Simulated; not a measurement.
# RbYAl3: single-point calculation

RbYAl3 (P6₃/mmc, 10 atoms in the cell), computed with DFT PBE, scalar-relativistic, plane waves, PAW, no spin polarisation.

The structure was made by a generator, so it may or may not be a known phase. Figures and captions count atoms from 1; the log counts them from 0 in places.

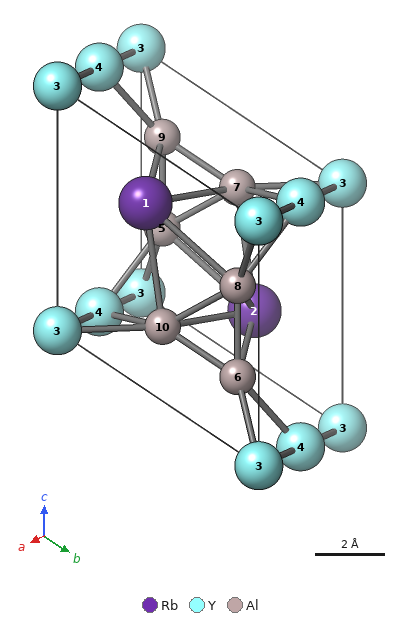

Fig. 1: The input geometry (ball-and-stick view of the cell of the calculation, seen slightly off an axis; atoms are numbered from 1 in the order of the input). An atom can appear more than once, as a periodic image. Near neighbours in the periodic cell (some may lie outside the picture): Rb has 12 Al at 3.65 to 3.81 Å; Y has 6 Al at 3.14 Å and 2 Y at 3.48 Å; Al has 2 Al at 2.69 Å, 4 Rb at 3.65 to 3.81 Å and 2 Y at 3.14 Å.

## Key numbers

- outcome: converged
- space group (tolerance 0.01 Å): P6₃/mmc (194)
- electrons treated: 58
- free energy: −17454.1768 eV
- Fermi energy: 4.962 eV
- gap on the k-point mesh: none (metallic)
- pressure: 0.03 GPa
- largest force (length of the vector): 0.002 eV/Å
- hardware: 1 thread of Intel Xeon (Granite Rapids), 12 GiB of memory available, shared host
- wall time: 6.9 s
- peak memory: 0.6 GiB

## The input
```yaml
crystal:
  lattice:
    - [0.0, 0.0, 6.9521221375]
    - [7.218942949, 0.0, 0.0]
    - [-3.6094714745, 6.2517879822, 0.0]
  atoms:
    - { symbol: Rb, position: [0.75, 0.3333333333, 0.6666666667] }
    - { symbol: Rb, position: [0.25, 0.6666666667, 0.3333333333] }
    - { symbol: "Y", position: [0.0, 0.0, 0.0] }
    - { symbol: "Y", position: [0.5, 0.0, 0.0] }
    - { symbol: Al, position: [0.25, 0.2091626202, 0.4183252405] }
    - { symbol: Al, position: [0.75, 0.7908373798, 0.2091626202] }
    - { symbol: Al, position: [0.25, 0.5816747595, 0.7908373798] }
    - { symbol: Al, position: [0.75, 0.7908373798, 0.5816747595] }
    - { symbol: Al, position: [0.25, 0.2091626202, 0.7908373798] }
    - { symbol: Al, position: [0.75, 0.4183252405, 0.2091626202] }
basis:
  ecutwfc: 420
kpoints:
  mp_grid: { grid: [4, 6, 6] }
hamiltonian:
  xc: pbe
scf:
  occupations: { method: gaussian, width: 0.2 }
  lower_state_search: "off"
output:
  forces: true
  stress: true
  eigenvalues: true
```

Run as:
```bash
dft run input.yaml --threads 1 --pin off --max-ram 2560MiB --backend cpu --events-out ev --progress --plain --runs-dir out
```

## What the program printed
```
Engine: dft, x86_64-unknown-linux-gnu
Pseudopotentials: kind: paw
Pseudopotential: Rb, paw, valence charge 9, recommended cutoff 420 eV (normal), Rb.paw
Pseudopotential: Y, paw, valence charge 11, recommended cutoff 420 eV (normal), Y.paw
Pseudopotential: Al, paw, valence charge 3, recommended cutoff 420 eV (normal), Al.paw
Functional definition: PBE
  parameter kappa = 0.804
  parameter beta = 0.06672455060314922
  exchange = pbe_x(kappa = kappa, mu = beta*pi^2/3)
  correlation = pbe_c(beta = beta)
Crystal: 10 atoms, lattice volume = 313.758 Å³
Basis set: ecut = 420 eV, 6119 PW (Γ), exchange–correlation on 96×100×100 points (8 copies of the dense FFT grid, shifted against one another)
Bands: 39, of which v1, the nominal top of the filled ones, is band 29 counted from 1 (28 counted from 0)
Symmetry: 24 space group operations
Space group: P63/mmc (ITA 194), of the structure as read, at distance tolerance 6.8e-5 Å
k-points: 21 of 144
Non-local potential: Rb, projectors of the file, l = 0: 3, l = 1: 2, l = 2: 2
Non-local potential: Y, projectors of the file, l = 0: 3, l = 1: 2, l = 2: 2, l = 3: 1
Non-local potential: Al, projectors of the file, l = 0: 2, l = 1: 2, l = 2: 1
PAW form: soft (Blöchl's): semilocal exchange-correlation on the pseudo side does not see the compensation charge
PAW one-centre angular grid: Rb, 110 points (default); XC on 64 Gauss nodes
PAW one-centre angular grid: Y, 590 points (default); XC on 64 Gauss nodes
PAW one-centre angular grid: Al, 110 points (default); XC on 64 Gauss nodes
Initial density: superposition of atomic densities (neutral atoms: chi_scale 0, normalization atom), corrected by the library's trained network
Initial wavefunctions: pseudopotential atomic-orbital guess
Functional: x = pbe(κ = 0.804, μ = 0.2195149727645171), c = pbe(β = 0.06672455060314922)
SCF iter   1: F=—  HF=-17454.176660 eV  |F-HF|=—  |Δ(HF+E_count)|=         —  Δρ=1.76e-3  dr2=2.90e-2  ethr=1.77e-3  ⟨swp⟩=7.3  Hψ=3508  notcnv=0
preconditioner: auto → Kerker (q_TF=auto, 2.059 Å⁻¹)  [metal: Δε(μ)=0.013 eV  Ē_g=6.548 eV  σ=0.200 eV  W_gap=0.04  n_scr=46 (ndim 8)  ℏωp=12.9 eV  f_vac=0.000  D(μ)=8.06/eV (n_scr^D=58)]
SCF iter   2: F=—  HF=-17454.176117 eV  |F-HF|=—  |Δ(HF+E_count)|=   5.44e-4  Δρ=9.91e-4  dr2=5.24e-3  ethr=5.00e-5  ⟨swp⟩=1.4  Hψ=1032  notcnv=0
SCF iter   3: F=—  HF=-17454.176538 eV  |F-HF|=—  |Δ(HF+E_count)|=   4.21e-4  Δρ=3.33e-4  dr2=6.18e-4  ethr=9.04e-6  ⟨swp⟩=2.6  Hψ=1330  notcnv=0
SCF iter   4: F=—  HF=-17454.176635 eV  |F-HF|=—  |Δ(HF+E_count)|=   9.74e-5  Δρ=6.95e-5  dr2=2.63e-5  ethr=1.07e-6  ⟨swp⟩=2.7  Hψ=1193  notcnv=0
SCF iter   5: F=—  HF=-17454.176760 eV  |F-HF|=—  |Δ(HF+E_count)|=   1.24e-4  Δρ=1.81e-5  dr2=2.27e-6  ethr=4.54e-8  ⟨swp⟩=2.9  Hψ=1286  notcnv=0
SCF iter   6: F=-17454.176760 eV  HF=-17454.176760 eV  |F-HF|=3.16e-9  |Δ(HF+E_count)|=   4.44e-7  Δρ=2.90e-6  dr2=3.41e-8  ethr=1.72e-10  ⟨swp⟩=9.0  Hψ=4264  notcnv=0
SCF 1 converged in 6 iterations: F = -17454.176760 eV  dr2 = 3.41e-8
  greatest PAW one-centre occupation: 0.993 electrons in one spin orbital (limit 2), on the Y atom at site 3 (counted from 0), in its partial waves of l = 0
SCF converged after 6 iterations
Free energy (F): -17454.176760 eV
Harris-Foulkes:  -17454.176760 eV  (|F-HF|=3.16e-9)
Internal energy: -17454.016341 eV  (E = F + TS)
E sigma→0 (E₀):  -17454.096551 eV
Entropy (-TS):   -0.160419 eV (-16.042 meV/atom)
Fermi energy:    4.961969 eV
--- Per-component energies (eV) ---
  E_band       = -462.871572
  E_kinetic    = 1112.986954
  E_local      = -2896.609490  (includes V_loc(G=0)·N_el)
  E_nonlocal   = 513.145367
  E_hartree    = 919.970028
  E_xc         = -834.479258
  E_vxc        = -829.870083  (∫ρ·V_xc dr)
  E_paw        = -13690.748014  (= ΣΔE_a)
  E_vpaw       = -202.467512  (= ΣTr[D̂ρ^β])
  E_aug_tail   = -0.000008  (compensation charges beyond the density's cutoff)
  E_ewald      = -2578.281921
  E_smearing   = -0.160419  (= −TS)
  E_closure    = -0.000000  (closes the sum)
  Σ components = -17454.176760   (vs F -17454.176760, Δ=0.00e0)
--- Forces (eV/Å), atoms counted from 1 ---
  atom   1  Rb     0.00000000    -0.00000000     0.00000000
  atom   2  Rb     0.00000000    -0.00000000     0.00000000
  atom   3  Y     -0.00000000     0.00000000     0.00000000
  atom   4  Y     -0.00000000     0.00000000    -0.00000000
  atom   5  Al    -0.00000000    -0.00198884     0.00000000
  atom   6  Al     0.00172239    -0.00099442     0.00000000
  atom   7  Al     0.00172239     0.00099442     0.00000000
  atom   8  Al    -0.00000000     0.00198884     0.00000000
  atom   9  Al    -0.00172239     0.00099442     0.00000000
  atom  10  Al    -0.00172239    -0.00099442     0.00000000
  max |Σ_I F_I| component: 3.76e-18 eV/Å
--- Stress (GPa, compression-positive) ---
        0.073037       0.000000      -0.000000
        0.000000       0.073037       0.000000
        0.000000       0.000000      -0.053796
  P = ⅓ Tr σ = 0.0308 GPa (0.308 kbar)
--- Band table (eV; the first three rows and the last of 21) ---
  k-point 0: bands = ["-37.8907", "-37.8593", "-21.7572", "-21.7551", "-18.0469", "-17.9140", "-17.9140", "-17.8657", "-17.8657", "-17.6509", "-5.9838", "-5.9838", "-5.9787", "-5.9472", "-5.9472", "-5.9276", "-1.9461", "-1.0308", "1.4604", "1.4604", "1.7424", "1.7424", "2.0703", "3.0502", "3.9729", "3.9729", "3.9787", "5.1589", "5.1589", "5.1657", "5.1657", "5.3589", "5.9776", "6.0389", "6.0389", "6.7848", "6.7848", "7.8749", "8.0857"]
  k-point 1: bands = ["-37.8907", "-37.8593", "-21.7571", "-21.7552", "-18.0469", "-17.9140", "-17.9140", "-17.8657", "-17.8657", "-17.6509", "-5.9861", "-5.9856", "-5.9754", "-5.9530", "-5.9462", "-5.9306", "-1.8514", "-1.0555", "1.0788", "1.4668", "1.5442", "1.7488", "2.7616", "3.1318", "3.7551", "4.0901", "4.2531", "4.7499", "4.8897", "5.1819", "5.2172", "5.6017", "5.6570", "5.9938", "6.3789", "6.4405", "6.7947", "8.0935", "8.1159"]
  k-point 2: bands = ["-37.8907", "-37.8593", "-21.7568", "-21.7555", "-18.0469", "-17.9141", "-17.9140", "-17.8658", "-17.8657", "-17.6509", "-5.9916", "-5.9904", "-5.9670", "-5.9621", "-5.9447", "-5.9382", "-1.6081", "-1.1329", "0.4697", "1.4779", "1.7124", "1.7638", "3.1900", "3.3653", "3.9420", "4.1240", "4.4306", "4.4339", "4.6577", "5.1924", "5.2364", "5.3309", "5.7194", "5.7330", "5.8966", "6.7490", "7.1490", "7.8920", "8.1507"]
  k-point 20: bands = ["-37.8751", "-37.8751", "-21.7561", "-21.7561", "-17.8900", "-17.8900", "-17.8900", "-17.8900", "-17.8528", "-17.8528", "-6.0164", "-6.0164", "-5.9723", "-5.9723", "-5.9313", "-5.9313", "-1.1232", "-1.1232", "0.8300", "0.8300", "1.3193", "1.3193", "3.6654", "3.6654", "4.0313", "4.0313", "4.4928", "4.4928", "5.2509", "5.2509", "5.6220", "5.6220", "5.6249", "5.6249", "6.2704", "6.2704", "6.5693", "6.5693", "7.5295"]
```

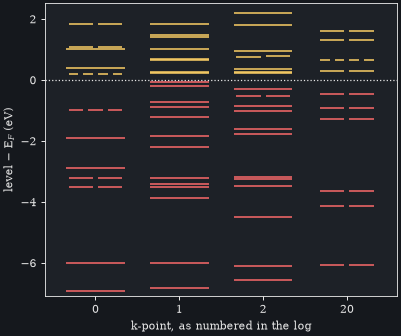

Fig. 2: Kohn–Sham levels near the Fermi level (dotted) at the few k-points that the log prints; levels within 0.02 eV of each other stand side by side. The system is metallic on the full mesh.
